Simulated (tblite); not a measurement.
# Run report: C$_{4}$H$_{6}$O$_{2}$S, molecular dynamics

- system: C$_{4}$H$_{6}$O$_{2}$S (2,3-dihydrothiophene 1,1-dioxide)
- method: GFN2-xTB Langevin dynamics, gas phase (tblite 0.8.0)

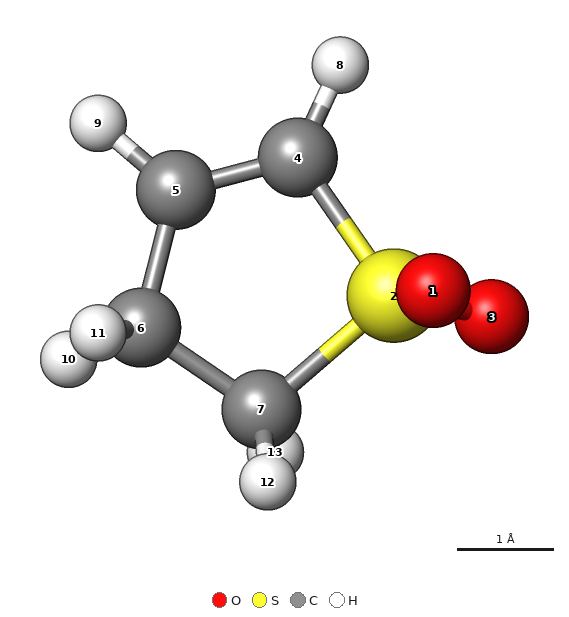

The starting structure (ball-and-stick view, seen at a tilt; atoms are numbered from 1 in the order of the input). Bond lengths as drawn: C–C 1.31 to 1.52 Å, C–H 1.07 to 1.09 Å, C–S 1.79 to 1.83 Å and O–S 1.44 Å.

**Input**
```
{"job": {"dt": 1.5, "steps": 8000, "equilibration": 400, "friction": 0.005, "h_mass": 4.0, "temperature": 600, "xc": "GFN2-xTB", "basis": "xTB", "kind": "md"}, "charge": 0, "multiplicity": 1}
O      1.943711     0.356808     1.380247
S      1.427095     0.136799     0.057748
O      2.379376    -0.061967    -0.998960
C      0.241408     1.420097    -0.346657
C     -0.980245     0.949544    -0.226536
C     -1.151736    -0.486110     0.186704
C      0.179627    -1.204943     0.064663
H      0.559229     2.409086    -0.604744
H     -1.875367     1.533194    -0.383425
H     -1.922387    -0.958346    -0.426241
H     -1.506698    -0.498526     1.221130
H      0.395883    -1.874110     0.889212
H      0.292550    -1.719581    -0.884055
```

The first line tells a small driver script what to run in tblite; the rest is the geometry in Å.

Run on 1 CPU thread, shared host.

Run as:
```bash
OMP_NUM_THREADS=1 python <driver script> task.json out
```

**Output**
```
t/fs     T/K   E - E0/eV
     0.0    478.7    -0.0000
   525.0    799.4     0.8865
  1050.0    632.4     0.5988
  1575.0    492.8     0.5529
  2100.0    720.5     0.6960
  2625.0    565.3     0.7095
  3150.0    521.6     0.5282
  3675.0    338.5     0.9054
  4200.0    453.9     1.3056
  4725.0    729.8     0.6353
  5250.0    397.5     1.0542
  5775.0    459.8     0.7172
  6300.0    536.1     0.6893
  6825.0    642.5     1.1120
  7350.0    466.8     0.8935
  7875.0    617.4     0.8299
  8400.0    515.5     0.8040
  8925.0    634.6     0.9550
  9450.0    710.6     0.7493
  9975.0    541.5     0.7809
 10500.0    567.3     1.2139
 11025.0    528.6     0.5133
 11550.0    592.8     0.8654
 12075.0    530.8     1.1083
 12600.0    399.7     0.6930
```

**Trajectory as extended XYZ (Å, eV, eV/Å), 8 of the 25 frames kept, from step=0 to step=8400**
```
13
Properties=species:S:1:pos:R:3:forces:R:3 step=0 time_fs=0.0 energy=-624.57983 temperature=478.7
O     1.9437    0.3568    1.3802    0.0010   0.0000   0.0000
S     1.4271    0.1368    0.0577    0.0000   0.0000   0.0010
O     2.3794   -0.0620   -0.9990   -0.0010   0.0010   0.0010
C     0.2414    1.4201   -0.3467    0.0000  -0.0010  -0.0010
C    -0.9802    0.9495   -0.2265    0.0000   0.0000  -0.0010
C    -1.1517   -0.4861    0.1867    0.0000   0.0000   0.0000
C     0.1796   -1.2049    0.0647    0.0010   0.0000  -0.0010
H     0.5592    2.4091   -0.6047    0.0000  -0.0010   0.0010
H    -1.8754    1.5332   -0.3834    0.0000   0.0000   0.0010
H    -1.9224   -0.9583   -0.4262    0.0000   0.0010  -0.0020
H    -1.5067   -0.4985    1.2211    0.0000   0.0010   0.0020
H     0.3959   -1.8741    0.8892   -0.0010   0.0000  -0.0010
H     0.2926   -1.7196   -0.8841    0.0000  -0.0010   0.0000
13
Properties=species:S:1:pos:R:3:forces:R:3 step=1050 time_fs=1575.0 energy=-624.02689 temperature=492.8
O     1.2302    0.4792   -2.1087   -0.0060  -0.4120   1.1450
S     0.3966   -0.5168   -1.4679   -2.2150  -1.1010  -2.0870
O     0.8182   -1.4693   -0.4853    0.7620   0.4300   0.2700
C    -0.3902   -1.4856   -2.9016    1.6250   0.9810   1.3690
C    -1.6681   -1.3089   -2.8636   -1.3790   0.6610   0.0250
C    -2.3751   -0.5226   -1.7932    0.6770  -0.2470   0.0420
C    -1.3058    0.2302   -1.0302    0.5470  -0.6020   0.4250
H     0.1414   -1.9855   -3.6717    0.4040  -0.2030  -0.0100
H    -2.2674   -1.6958   -3.6336   -0.9450  -0.5520  -0.7840
H    -2.9512   -1.2300   -1.1959    0.3380  -0.2130   0.4350
H    -3.1505    0.1525   -2.1323    0.0890   0.2800  -0.6950
H    -1.0660    1.1902   -1.4087   -0.4090   0.9980  -0.3350
H    -1.5618    0.2628    0.0201    0.5140  -0.0210   0.1980
13
Properties=species:S:1:pos:R:3:forces:R:3 step=2450 time_fs=3675.0 energy=-623.67444 temperature=338.5
O    -4.2647   -0.4889   -2.7755   -0.0840  -0.3290  -2.0470
S    -3.4083   -0.2534   -1.6717   -0.5700  -1.6700   2.0470
O    -2.3515   -1.2335   -1.3952   -0.9610   1.4710  -0.2350
C    -4.7693   -0.1377   -0.4485    0.7630   2.6540   0.3510
C    -5.1844    1.1323   -0.3395    0.6000  -0.8360   0.8320
C    -4.3252    2.1128   -1.1396    1.1580   0.3390   3.1350
C    -3.0352    1.5030   -1.6119    1.0320  -0.0060  -2.6070
H    -5.1302   -0.9336    0.0934   -0.6570  -1.5100   0.5550
H    -6.0377    1.4807    0.3466    1.3940  -0.4500  -1.3990
H    -4.0303    3.0196   -0.5377   -0.8190  -0.6210  -0.4590
H    -4.8885    2.3380   -1.9636   -1.3850   1.0490  -1.9400
H    -2.9575    1.7629   -2.7355    0.3790  -0.3190   1.6240
H    -2.0534    1.6472   -1.1347   -0.8500   0.2270   0.1430
13
Properties=species:S:1:pos:R:3:forces:R:3 step=3500 time_fs=5250.0 energy=-623.52564 temperature=397.5
O    -2.2723    1.2430   -3.1451   -0.8470   2.2620  -0.7710
S    -1.7130    0.1308   -2.5060    2.5940  -0.4320  -0.6050
O    -0.4563   -0.3357   -2.9860    1.0340  -0.1490  -0.6910
C    -2.8587   -1.1026   -2.6026   -2.9470  -2.2550  -2.0660
C    -3.5637   -1.1852   -1.5058    2.6920   0.8470   2.8070
C    -2.8069   -0.4386   -0.3065   -2.3140   0.8630  -0.2830
C    -1.5524    0.2157   -0.7496    1.3810  -0.0390   0.2200
H    -3.2849   -1.5961   -3.5358    1.1630   0.8880   1.0540
H    -4.2497   -1.9504   -1.3053   -1.0790  -0.2930   0.4210
H    -2.4803   -1.0181    0.5001   -0.3930  -1.7610   1.0810
H    -3.4388    0.3522    0.1693   -0.1920  -0.6270  -0.5920
H    -1.4038    1.2369   -0.4241   -0.1490   0.1120  -0.0060
H    -0.6325   -0.3748   -0.4609   -0.9440   0.5840  -0.5690
13
Properties=species:S:1:pos:R:3:forces:R:3 step=4900 time_fs=7350.0 energy=-623.68637 temperature=466.8
O    -4.9551    0.9537   -4.1078   -0.6200   0.7610  -1.6420
S    -4.9472    1.5085   -5.4817    3.0330   0.2930   5.2260
O    -4.8734    0.5574   -6.4835   -0.7660  -1.8610  -2.9650
C    -3.4280    2.4988   -5.4763    0.1780   1.4230  -0.1940
C    -3.6666    3.6972   -4.9432   -0.5000  -0.4700  -0.6650
C    -5.1275    3.9961   -4.6386    0.0890  -1.4910  -2.4990
C    -5.9288    2.9404   -5.5351   -2.4850   2.0420   0.2850
H    -2.4905    2.2634   -5.9541   -0.1290  -0.5030   0.3980
H    -2.9667    4.5195   -4.8125   -0.0370  -0.4100   0.0200
H    -5.3382    4.9922   -5.0321   -0.2370  -0.0320   0.6020
H    -5.2711    3.8225   -3.6140   -0.6100   0.1270   1.2420
H    -7.0489    2.7327   -5.2887    1.9870   0.4440   0.0780
H    -5.9305    3.3473   -6.5535    0.0990  -0.3210   0.1140
13
Properties=species:S:1:pos:R:3:forces:R:3 step=5950 time_fs=8925.0 energy=-623.62483 temperature=634.6
O    -8.6971    0.9729   -8.0820    1.8690   2.5070   1.4690
S    -7.7854    2.1772   -7.9665    0.1430  -4.2010  -3.5750
O    -7.2224    2.4499   -9.2934    0.1860   0.0050   1.3520
C    -6.4355    2.2643   -6.7216   -0.6500   1.3250   0.1920
C    -6.2910    3.5644   -6.3632    0.7100  -3.3560   0.2650
C    -7.3569    4.4429   -6.8721   -0.0760   0.6880  -0.1730
C    -8.5033    3.6226   -7.4618   -1.5790   2.3250   1.5910
H    -6.0292    1.3307   -6.4016    0.5270   0.1950  -0.0350
H    -5.4930    3.8879   -5.6421   -1.0130  -0.1180  -0.9340
H    -6.9155    5.1800   -7.5352   -0.1690   0.1820  -0.2980
H    -7.7609    4.9266   -5.9995   -0.0550   0.8340   0.3290
H    -9.1296    3.4274   -6.5906   -0.3660  -0.3900  -0.1880
H    -9.1340    4.0938   -8.2198    0.4730   0.0040   0.0050
13
Properties=species:S:1:pos:R:3:forces:R:3 step=7350 time_fs=11025.0 energy=-624.06653 temperature=528.6
O    -3.7064    3.6919   -8.4868   -1.3190  -0.2110   0.5250
S    -5.0363    3.8437   -7.9025    0.5750   0.7070   0.9760
O    -5.1206    4.3518   -6.5434    0.3950  -0.4490  -0.6570
C    -6.1372    2.3944   -8.0598    0.7600  -0.4310  -1.0070
C    -6.9076    2.6645   -9.0876   -1.4580   0.0350  -1.3440
C    -6.8983    4.0720   -9.7610    0.0150  -2.2770   0.5170
C    -6.0837    4.9624   -8.9213    0.4630   0.5790   0.5080
H    -5.9412    1.4026   -7.6500   -0.1810   0.8070   0.1480
H    -7.7385    2.0426   -9.5597    1.3530   0.3870   0.9170
H    -7.9578    4.2527   -9.7721   -0.3030   0.8130  -0.5830
H    -6.4165    3.9577  -10.7448   -0.6430   0.0000   0.1570
H    -5.4612    5.6101   -9.4861    0.8600   0.3150  -0.5920
H    -6.5848    5.6303   -8.2399   -0.5180  -0.2740   0.4360
13
Properties=species:S:1:pos:R:3:forces:R:3 step=8400 time_fs=12600.0 energy=-623.88683 temperature=399.7
O    -4.7901    4.8161   -7.3161   -0.7010  -0.2200  -0.2680
S    -5.9814    4.9543   -6.5093   -0.7570  -2.2090  -3.2640
O    -5.7689    5.5310   -5.2801    0.4050   2.1840   3.8480
C    -6.9071    3.4074   -6.1447   -0.6790  -0.2070  -1.1440
C    -8.1631    3.5119   -6.6193    0.8430  -0.3590   0.9440
C    -8.6118    4.7927   -7.3171    0.1260   0.7270   2.9770
C    -7.3993    5.7718   -7.3904   -1.4920   0.5680   0.1450
H    -6.4034    2.5344   -5.6742   -0.6910   1.0700  -0.4370
H    -8.9119    2.7149   -6.3983    0.5610   0.8190  -0.4510
H    -9.4251    5.3197   -6.6331    1.3460  -1.1250  -0.9870
H    -9.1593    4.5634   -8.1870   -0.0770  -0.1880  -1.3060
H    -7.1553    6.1086   -8.4101    0.0830  -0.4030   0.5340
H    -7.7527    6.6549   -6.7869    1.0350  -0.6580  -0.5930
```

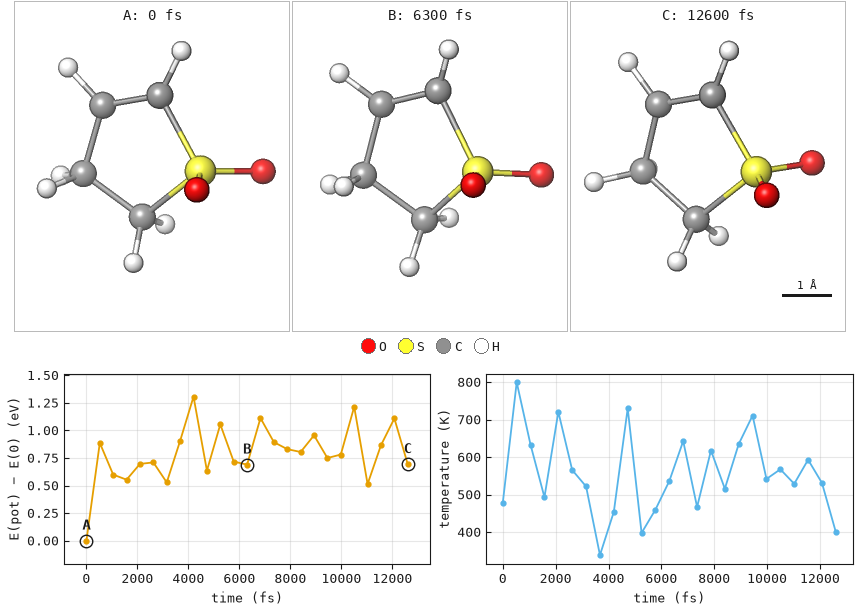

Frames of the molecular dynamics (ball-and-stick, seen at a tilt) above the curves, on which the letters mark them. The trajectory kept here has 25 frames over 12600 fs. The temperature starts at 479 K, ranges from 338 to 799 K and averages 560 K over the second half. The potential energy ends 0.693 eV above its first value. After an unweighted best fit of the last frame on the first, the root-mean-square displacement is 0.34 Å, and O1 has moved furthest (0.57 Å).

**Summary**

```tsv
quantity	value
outcome	finished
mean temperature over the second half	560 K
trajectory	25 frames kept, 12600 fs
wall time	45 s
peak memory	0.38 GiB
```

Hardware: one thread of Arm Neoverse V1. The machine was shared with other jobs.
